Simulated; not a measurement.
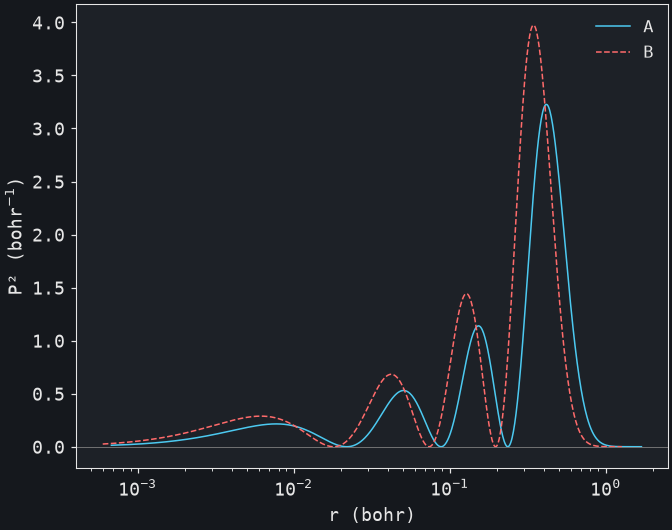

Two nuclei with the same 54 electrons, [Kr] 4d10 4f8 (4f5/2: 6, 4f7/2: 2), were computed: Po³⁰⁺; W²⁰⁺. Computed with the in-house radial solver: Dirac Kohn-Sham, LDA (Slater exchange, Perdew-Wang correlation), spin-unpolarised, spherical densities, point nucleus.

The plot shows P² of the 4s orbital in both runs (large components where relativistic).

> Which curve belongs to which run?

A is W²⁰⁺ (⟨r⟩ = 0.440 bohr, eigenvalue −1076 eV); B is Po³⁰⁺ (⟨r⟩ = 0.360 bohr, eigenvalue −1872 eV). The larger nuclear charge pulls the orbital in.

Two timed runs behind this needed 0.12 s of wall time each, on one thread (processor not recorded).
